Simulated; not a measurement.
# Electronic density of states of liquid Zr at 2800 K

Liquid Zr at 2800 K. The cell, 70 atoms, is a snapshot of molecular dynamics with a classical force field. Computed with PBE (a plane-wave cutoff of 420 eV and 2 × 2 × 2 k-points). The curves show what each shell contributes.

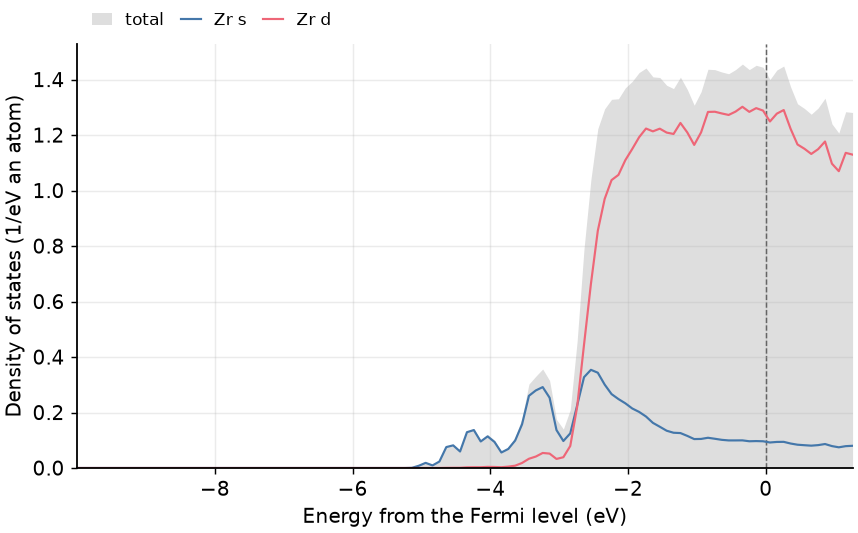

There is no gap: within half an eV of the Fermi level the cell has 1.4 states per eV and atom on average, almost all Zr d. Another cell of the same composition would give a somewhat different curve.

Measured cost: 8.9 min on 4 threads of Arm Neoverse V2, shared host (SCF and DOS, PBE, Zr, 70 atoms, k-mesh 2×2×2, cutoff 420 eV).
